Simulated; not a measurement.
**Ga₂AsP: single-point calculation**

Ga₂AsP (P3m1, 4 atoms in the cell), set up with DFT, HSE06, plane waves, PAW.

The structure was built on a prototype by a generator; it need not be a known phase. The geometry comes from this level: r2SCAN.

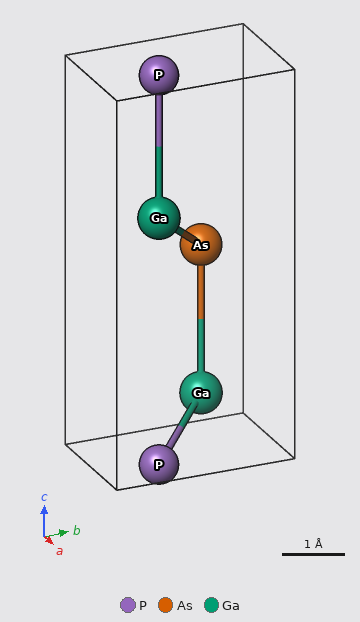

**Figure 1.** The structure (ball-and-stick view of the cell of the calculation, seen slightly off an axis). Near neighbours in the crystal (not all of them lie inside the picture): P has 4 Ga at 2.37 to 2.39 Å; As has 4 Ga at 2.42 to 2.46 Å; Ga has 3 As at 2.42 Å and 1 P at 2.37 Å; Ga has 1 As at 2.46 Å and 3 P at 2.39 Å.

### The input
```yaml
crystal:
  lattice:
    - [3.9183897704, 0.0, 0.0]
    - [-1.9591948852, 3.3934250831, 0.0]
    - [0.0, 0.0, 6.4588142234]
  atoms:
    - { symbol: P, position: [0.6666666667, 0.3333333333, -0.0001326267] }
    - { symbol: As, position: [0.3333333333, 0.6666666667, 0.4988408442] }
    - { symbol: Ga, position: [0.6666666667, 0.3333333333, 0.6329185593] }
    - { symbol: Ga, position: [0.3333333333, 0.6666666667, 0.1183732232] }
kpoints:
  mp_grid: { grid: [6, 6, 2] }
hamiltonian:
  xc: hse06
scf:
  occupations: { method: fixed }
  n_extra_bands: 5
  max_iter: 83
output:
  forces: true
  stress: true
  eigenvalues: true
total_charge: 0.1
```

Command:
```bash
dft run input.yaml --threads 4 --pin off --max-ram 3686MiB --backend cpu --events-out ev --progress --plain --runs-dir out
```

### What the program printed
```
Error: inconsistent input (total_charge, scf.occupations.method): 0.1 gives a fractional electron count (45.900) which fixed/explicit occupations and the σ = 0 step fill (a smearing width below the step floor) cannot realise — use a smearing method with a finite width, such as fermi_dirac, or give a charge that leaves a whole count
```

### Outcome

| quantity | value |
| --- | --- |
| outcome | refused by the program |
| space group (tolerance 0.01 Å) | P3m1 (156) |
| hardware | 4 CPU threads, shared host |

Some settings of this run were drawn to be unusual or wrong. The program refused the input: “inconsistent input (total_charge, scf.occupations.method): 0.1 gives a fractional electron count (45.900) which fixed/explicit occupations and the σ = 0 step fill (a smearing width below the step floor) cannot realise — use a smearing method with a finite width, such as fermi_dirac, or give a charge that leaves a whole count”

Run time: the run behind this (4 atoms in its input) lasted 0.61 s of wall time on 4 threads (processor not recorded). The program was a development build.
